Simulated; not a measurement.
## HfN: geometry relaxation

System: HfN (P3m1, 20 atoms in the cell).
Method: DFT PBEsol, scalar-relativistic, plane waves, PAW.

The structure was built on a prototype by a generator; it need not be a known phase. The run did not end well. It belongs to a series of runs on one base structure; here: stacking ABCABACBCB.

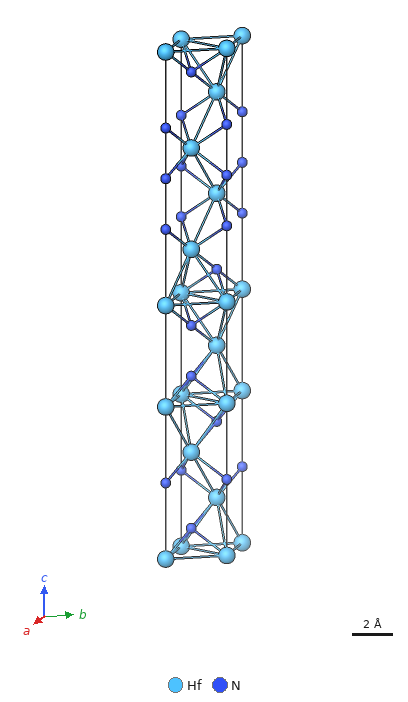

Figure 1. The starting structure (ball-and-stick view of the cell of the calculation, seen slightly off an axis). Near neighbours in the crystal (not all of them lie inside the picture): Hf has 12 Hf at 3.18 Å and 6 N at 2.25 Å; N has 6 Hf at 2.25 Å.

## Input file
```yaml
crystal:
  lattice:
    - [3.1831777528, 0.0, 0.0]
    - [-1.5915888764, 2.7567127987, 0.0]
    - [0.0, 0.0, 25.9878481354]
  atoms:
    - { symbol: Hf, position: [0.0, 0.0, 0.0] }
    - { symbol: "N", position: [0.6666666667, 0.3333333333, 0.05] }
    - { symbol: Hf, position: [0.3333333333, 0.6666666667, 0.1] }
    - { symbol: "N", position: [0.0, 0.0, 0.15] }
    - { symbol: Hf, position: [0.6666666667, 0.3333333333, 0.2] }
    - { symbol: "N", position: [0.3333333333, 0.6666666667, 0.25] }
    - { symbol: Hf, position: [0.0, 0.0, 0.3] }
    - { symbol: "N", position: [0.6666666667, 0.3333333333, 0.35] }
    - { symbol: Hf, position: [0.3333333333, 0.6666666667, 0.4] }
    - { symbol: "N", position: [0.6666666667, 0.3333333333, 0.45] }
    - { symbol: Hf, position: [0.0, 0.0, 0.5] }
    - { symbol: "N", position: [0.3333333333, 0.6666666667, 0.55] }
    - { symbol: Hf, position: [0.6666666667, 0.3333333333, 0.6] }
    - { symbol: "N", position: [0.0, 0.0, 0.65] }
    - { symbol: Hf, position: [0.3333333333, 0.6666666667, 0.7] }
    - { symbol: "N", position: [0.0, 0.0, 0.75] }
    - { symbol: Hf, position: [0.6666666667, 0.3333333333, 0.8] }
    - { symbol: "N", position: [0.0, 0.0, 0.85] }
    - { symbol: Hf, position: [0.3333333333, 0.6666666667, 0.9] }
    - { symbol: "N", position: [0.6666666667, 0.3333333333, 0.95] }
basis:
  ecutwfc: 420
kpoints:
  mp_grid: { grid: [12, 12, 2] }
hamiltonian:
  xc: pbesol
scf:
  occupations: { method: gaussian, width: 0.1 }
output:
  forces: true
  stress: true
  eigenvalues: true
  populations: true
relax:
  adjacent_minimum: "off"
  f_tol: 0.01
  max_steps: 45
  cell: { stress_tol: 0.05 }
```

Launched with:
```bash
dft run input.yaml --threads 1 --pin off --max-ram 2560MiB --backend cpu --events-out ev --progress --plain --runs-dir out
```

## Log
```
Engine: dft, x86_64-unknown-linux-gnu
Pseudopotentials: kind: paw
Pseudopotential: Hf, paw, valence charge 26, recommended cutoff 420 eV (normal), Hf.paw
Pseudopotential: N, paw, valence charge 5, recommended cutoff 420 eV (normal), N.paw
Functional definition: PBEsol
  exchange = pbesol_x
  correlation = pbesol_c
Crystal: 20 atoms, lattice volume = 228.046 Å³
Basis set: ecut = 420 eV, 4515 PW (Γ), exchange–correlation on 48×48×360 points (8 copies of the dense FFT grid, shifted against one another)
Bands: 186, of which v1, the nominal top of the filled ones, is band 155 counted from 1 (154 counted from 0)
Symmetry: 6 space group operations
Space group: P3m1 (ITA 156), of the structure as read, at distance tolerance 6.1e-5 Å
k-points: 38 of 288 (time reversal used)
Non-local potential: Hf, projectors of the file, l = 0: 3, l = 1: 2, l = 2: 2, l = 3: 3
Non-local potential: N, projectors of the file, l = 0: 2, l = 1: 2, l = 2: 1
PAW form: soft (Blöchl's): semilocal exchange-correlation on the pseudo side does not see the compensation charge
PAW frozen core: Hf, regenerated for the run's functional, and the local potential with it (the file was generated under x = pbe(κ = 0.804, μ = 0.2195149727645171), c = pbe(β = 0.06672455060314922))
PAW frozen core: N, regenerated for the run's functional, and the local potential with it (the file was generated under x = pbe(κ = 0.804, μ = 0.2195149727645171), c = pbe(β = 0.06672455060314922))
PAW one-centre angular grid: Hf, 590 points (default); XC on 64 Gauss nodes
PAW one-centre angular grid: N, 110 points (default); XC on 64 Gauss nodes
Initial density: superposition of atomic densities (neutral atoms: chi_scale 0, normalization atom), corrected by the library's trained network
Initial wavefunctions: pseudopotential atomic-orbital guess
Functional: x = pbesol(κ = 0.804, μ = 0.12345679012345678), c = pbesol(β = 0.046)
SCF iter   1: F=—  HF=-159802.254905 eV  |F-HF|=—  |Δ(HF+E_count)|=         —  Δρ=1.00e-2  dr2=9.65e-1  ethr=1.77e-3  ⟨swp⟩=4.6  Hψ=21008  notcnv=0  defer=192
preconditioner: auto → Kerker (q_TF=auto, 2.872 Å⁻¹)  [metal: Δε(μ)=0.001 eV  Ē_g=18.033 eV  σ=0.100 eV  W_gap=0.00  n_scr=112 (ndim 8)  ℏωp=41.9 eV  f_vac=0.000  D(μ)=5.42/eV (n_scr^D=16)]
SCF iter   2: F=—  HF=-159802.197062 eV  |F-HF|=—  |Δ(HF+E_count)|=   5.78e-2  Δρ=3.63e-3  dr2=3.29e-1  ethr=3.11e-4  ⟨swp⟩=1.0  Hψ=8132  notcnv=0  defer=323
SCF iter   3: F=—  HF=-159802.186987 eV  |F-HF|=—  |Δ(HF+E_count)|=   1.01e-2  Δρ=1.08e-3  dr2=6.62e-2  ethr=1.06e-4  ⟨swp⟩=1.2  Hψ=6163  notcnv=0  defer=323
SCF iter   4: F=—  HF=-159802.185843 eV  |F-HF|=—  |Δ(HF+E_count)|=   1.14e-3  Δρ=6.29e-4  dr2=5.80e-3  ethr=2.14e-5  ⟨swp⟩=1.7  Hψ=6462  notcnv=0  defer=323
SCF iter   5: F=—  HF=-159802.185287 eV  |F-HF|=—  |Δ(HF+E_count)|=   5.56e-4  Δρ=3.44e-4  dr2=2.15e-3  ethr=1.87e-6  ⟨swp⟩=2.0  Hψ=8886  notcnv=0  defer=323
SCF iter   6: F=—  HF=-159802.185151 eV  |F-HF|=—  |Δ(HF+E_count)|=   1.36e-4  Δρ=9.71e-5  dr2=1.46e-4  ethr=6.94e-7  ⟨swp⟩=1.4  Hψ=6195  notcnv=0  defer=323
SCF iter   7: F=—  HF=-159802.185154 eV  |F-HF|=—  |Δ(HF+E_count)|=   3.19e-6  Δρ=5.24e-5  dr2=3.21e-5  ethr=4.72e-8  ⟨swp⟩=2.0  Hψ=11954  notcnv=0  defer=323
SCF iter   8: F=—  HF=-159802.185086 eV  |F-HF|=—  |Δ(HF+E_count)|=   6.85e-5  Δρ=3.75e-5  dr2=1.50e-5  ethr=1.04e-8  ⟨swp⟩=2.1  Hψ=11729  notcnv=0  defer=363
SCF iter   9: F=—  HF=-159802.185084 eV  |F-HF|=—  |Δ(HF+E_count)|=   1.60e-6  Δρ=1.73e-5  dr2=2.08e-6  ethr=4.85e-9  ⟨swp⟩=2.0  Hψ=11635  notcnv=0  defer=363
SCF iter  10: F=—  HF=-159802.185084 eV  |F-HF|=—  |Δ(HF+E_count)|=   1.92e-7  Δρ=6.56e-6  dr2=4.16e-7  ethr=6.70e-10  ⟨swp⟩=2.1  Hψ=10540  notcnv=0  defer=363
SCF iter  11: F=—  HF=-159802.185084 eV  |F-HF|=—  |Δ(HF+E_count)|=   1.29e-8  Δρ=2.99e-6  dr2=1.11e-7  ethr=3.23e-11  ⟨swp⟩=11.3  Hψ=34880  notcnv=0
SCF iter  12: F=-159802.185084 eV  HF=-159802.185084 eV  |F-HF|=1.73e-8  |Δ(HF+E_count)|=   4.89e-9  Δρ=1.14e-6  dr2=1.51e-8  ethr=3.23e-11  ⟨swp⟩=4.7  Hψ=23032  notcnv=0
SCF 1 converged in 12 iterations: F = -159802.185084 eV  dr2 = 1.51e-8
  greatest PAW one-centre occupation: 0.998 electrons in one spin orbital (limit 2), on the Hf atom at site 18 (counted from 0), in its partial waves of l = 3
relax step   1: F+E_penalty+E_count = -159802.18508400 eV  Δ(F+E_penalty+E_count) = +0.000e0 eV  max|allowed force component| = 1.101e0 eV/Å  Δτ_max = 0.0000 Å  P = +0.172 GPa  Ω = 228.046 Å³  (12 SCF iters, dr2 threshold 1.00e-7 eV, accepted)
```

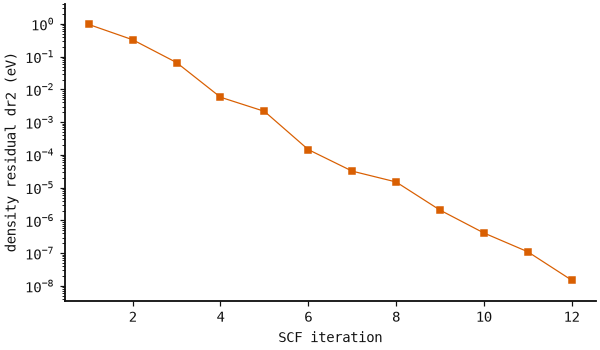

Figure 2. Convergence of the self-consistent field: density residual dr2 against the SCF iteration. The run ended after 12 iterations.

```
Crystal: 20 atoms, lattice volume = 227.542 Å³
Basis set: ecut = 420 eV, 4435 PW (Γ), exchange–correlation on 48×48×360 points (8 copies of the dense FFT grid, shifted against one another)
Initial density: handed on by an earlier stage of this run
Initial wavefunctions: those handed on with the density
```

## What the run reported

```json
{"quantity": "outcome", "value": "stopped at the time limit"}
{"quantity": "space group (tolerance 0.01 Å)", "value": "P3m1 (156)"}
{"quantity": "hardware", "value": "1 thread of Intel Xeon @ 2.50GHz (Skylake/Cascade Lake), 189 GiB of memory available, shared host"}
{"quantity": "wall time", "value": "9.1 min"}
{"quantity": "peak memory", "value": "1.4 GiB"}
```

## What went wrong

The run was cut off by its time limit, so the output is incomplete.
